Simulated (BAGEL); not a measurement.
**RI-MP2/x2c-SVPall (DKH2, density fitting with AutoAux) run of H2Te (SMILES [TeH2])**

Aim: the energy change on altering one bond length of H2Te at RI-MP2/x2c-SVPall (DKH2, density fitting with AutoAux), from 2 runs. 

Program for the calculation: BAGEL 1.2.2.

1 further run of the same task is left out (set aside as unsound or not needed).

## 1. Starting point

H2Te has 3 atoms, charge 0, and is taken as a singlet. As SMILES, `[TeH2]`. The coordinates come from a PBE0-D4/def2-TZVP relaxation.

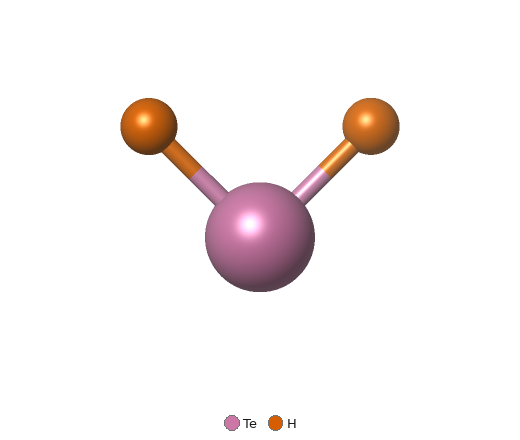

Viewed from a chosen angle; tellurium pink, hydrogen orange.

## 2. Energy and gradient at RI-MP2/x2c-SVPall (DKH2, density fitting with AutoAux)

The input, mp2.json:

```json
{ "bagel" : [

{
  "title" : "molecule",
  "basis" : "x2c-svpall.json",
  "df_basis" : "x2c-svpall-autoaux.json",
  "dkh" : "true",
  "geometry" : [
    { "atom" : "Te", "xyz" : [     1.09415143,    -0.87683292,     0.48943907 ] },
    { "atom" : "H", "xyz" : [     0.47564407,     2.19057052,     0.50285612 ] },
    { "atom" : "H", "xyz" : [    -1.59039351,    -1.43638083,    -1.01723957 ] }
  ]
},

{
  "title" : "force",
  "method" : [
    { "title" : "mp2", "ncore" : 18 }
  ]
}

]}
```

The basis set x2c-SVPall is read from a file made from the Basis Set Exchange's data (not shown).

Started as:

```sh
BAGEL_NUM_THREADS=1 BAGEL mp2.json > mp2.out
```

Output:

```text
* using 1 threads per process

  ===============================================================
  ===============================================================

  *** Geometry ***

  { "atom" : "Te", "xyz" : [      1.094151,     -0.876833,      0.489439 ] },
  { "atom" : "H", "xyz" : [      0.475644,      2.190571,      0.502856 ] },
  { "atom" : "H", "xyz" : [     -1.590394,     -1.436381,     -1.017240 ] },

  Number of auxiliary basis functions:      406

  Since a DF basis is specified, we compute 2- and 3-index integrals:
    o Being stored without compression. Storage requirement is 0.007 GB

  Number of basis functions:       46
  Number of electrons      :       54

    * METHOD: MOLECULE                             0.12

  The gradients will be computed analytically.

  *** RHF ***

  === Nuclear Repulsion ===
    33.4622517586

      * DIIS with orbital gradients will be used.

  === RHF iteration (x2c-svpall.json) ===
      0      -6789.27994515          0.00880103           0.03
      1      -6789.30507813          0.00222736           0.03
      2      -6789.30728864          0.00079780           0.03
      3      -6789.30757836          0.00010402           0.03
      4      -6789.30758528          0.00001352           0.03
      5      -6789.30758542          0.00000287           0.03
      6      -6789.30758542          0.00000084           0.03
      7      -6789.30758542          0.00000011           0.03
      8      -6789.30758542          0.00000002           0.03
      9      -6789.30758542          0.00000000           0.03
    * SCF iteration converged.

    * Permanent dipole moment:
           (    0.096291,    -0.073034,     0.043540) a.u.

  === DF-MP2 calculation ===

    * freezing 18 orbitals

      MP2 correlation energy:   -0.1282879221

    * Permanent dipole moment: MP2 unrelaxed
           (    0.100982,    -0.076597,     0.045661) a.u.

  === Z-vector iteration ===

      0     0.00018913368016           0.01
      1     0.00004959784086           0.00
      2     0.00000882845567           0.01
      3     0.00000114711762           0.01
      4     0.00000021746265           0.01
      5     0.00000003345292           0.01
      6     0.00000000579162           0.01

    * Permanent dipole moment: MP2 relaxed
           (    0.117444,    -0.089109,     0.053102) a.u.

  * Nuclear energy gradient

    o Atom   0
        x          0.0042035919
        y         -0.0032330484
        z          0.0018957063
    o Atom   1
        x         -0.0008796790
        y          0.0037950994
        z         -0.0000449378
    o Atom   2
        x         -0.0033239094
        y         -0.0005620517
        z         -0.0018507666

    * METHOD: FORCE                                1.37

  ===============================================================
```

It took 1.6 s on 1 thread of Arm Neoverse V1, shared host; peak memory 0.14 GiB.

## 3. The distorted shape

The input, mp2.json:

```json
{ "bagel" : [

{
  "title" : "molecule",
  "basis" : "x2c-svpall.json",
  "df_basis" : "x2c-svpall-autoaux.json",
  "angstrom" : false,
  "dkh" : true,
  "geometry" : [
    { "atom" : "Te", "xyz" : [     1.24879527,    -1.64376504,     0.48608480 ] },
    { "atom" : "H", "xyz" : [     0.47564407,     2.19057052,     0.50285612 ] },
    { "atom" : "H", "xyz" : [    -1.43574966,    -2.20331295,    -1.02059384 ] }
  ]
},

{
  "title" : "force",
  "method" : [
    {
      "title" : "mp2",
      "charge" : 0,
      "ncore" : 18
    }
  ]
}

]}
```

The basis set x2c-SVPall is read from a file made from the Basis Set Exchange's data (not shown).

Started as:

```sh
BAGEL_NUM_THREADS=1 BAGEL mp2.json > mp2.out
```

Output:

```text
* using 1 threads per process

  ===============================================================
  ===============================================================

  *** Geometry ***

  { "atom" : "Te", "xyz" : [      1.248795,     -1.643765,      0.486085 ] },
  { "atom" : "H", "xyz" : [      0.475644,      2.190571,      0.502856 ] },
  { "atom" : "H", "xyz" : [     -1.435750,     -2.203313,     -1.020594 ] },

  Number of auxiliary basis functions:      406

  Since a DF basis is specified, we compute 2- and 3-index integrals:
    o Being stored without compression. Storage requirement is 0.007 GB

  Number of basis functions:       46
  Number of electrons      :       54

    * METHOD: MOLECULE                             0.11

  The gradients will be computed analytically.

  *** RHF ***

  === Nuclear Repulsion ===
    30.1121812814

      * DIIS with orbital gradients will be used.

  === RHF iteration (x2c-svpall.json) ===
      0      -6789.23794027          0.00919843           0.03
      1      -6789.26745831          0.00253448           0.03
      2      -6789.27060436          0.00085472           0.03
      3      -6789.27099320          0.00011069           0.03
      4      -6789.27100172          0.00001932           0.03
      5      -6789.27100197          0.00000359           0.03
      6      -6789.27100198          0.00000085           0.03
      7      -6789.27100198          0.00000014           0.03
      8      -6789.27100198          0.00000004           0.03
      9      -6789.27100198          0.00000001           0.03
     10      -6789.27100198          0.00000000           0.03
    * SCF iteration converged.

    * Permanent dipole moment:
           (    0.069666,     0.150563,     0.054445) a.u.

  === DF-MP2 calculation ===

    * freezing 18 orbitals

      MP2 correlation energy:   -0.1303045171

    * Permanent dipole moment: MP2 unrelaxed
           (    0.075329,     0.140087,     0.056309) a.u.

  === Z-vector iteration ===

      0     0.00017462792510           0.01
      1     0.00005022605278           0.01
      2     0.00000996285929           0.01
      3     0.00000171903056           0.01
      4     0.00000041109241           0.01
      5     0.00000008070797           0.01
      6     0.00000002145858           0.01
      7     0.00000000439353           0.01

    * Permanent dipole moment: MP2 relaxed
           (    0.094932,     0.068145,     0.058735) a.u.

  * Nuclear energy gradient

    o Atom   0
        x          0.0143960654
        y         -0.0608802003
        z          0.0008738344
    o Atom   1
        x         -0.0118603008
        y          0.0624561242
        z          0.0006674906
    o Atom   2
        x         -0.0025357674
        y         -0.0015759238
        z         -0.0015413250

    * METHOD: FORCE                                1.41

  ===============================================================
```

Wall time 1.6 s (1 thread of Arm Neoverse V1, shared host); peak memory 0.14 GiB.

## 4. What came out

At RI-MP2/x2c-SVPall (DKH2, density fitting with AutoAux), 18 core orbitals frozen:

| quantity | value |
| --- | --- |
| first shape: total energy | -6789.43587 Eh |
| first shape: dipole moment (of the density that the program reports) | 0.40 D |
| first shape: correlation energy (18 core orbitals frozen) | -128.3 mEh |
| first shape: largest force on an atom | 0.290 eV/Å |
| distorted shape: total energy | -6789.40131 Eh |
| distorted shape: dipole moment (of the density that the program reports) | 0.33 D |
| distorted shape: correlation energy (18 core orbitals frozen) | -130.3 mEh |
| distorted shape: largest force on an atom | 3.269 eV/Å |
| energy change with the Te1–H2 bond stretched from 1.656 to 2.070 Å | 0.941 eV |

In words: With the Te1–H2 bond stretched from 1.656 to 2.070 Å the energy rises by 0.94 eV (21.7 kcal/mol). The first shape isn't relaxed at this level, so the change isn't measured from a minimum. The largest force (first shape) is 0.29 eV/Å: the shape isn't a stationary point for this species at this level.
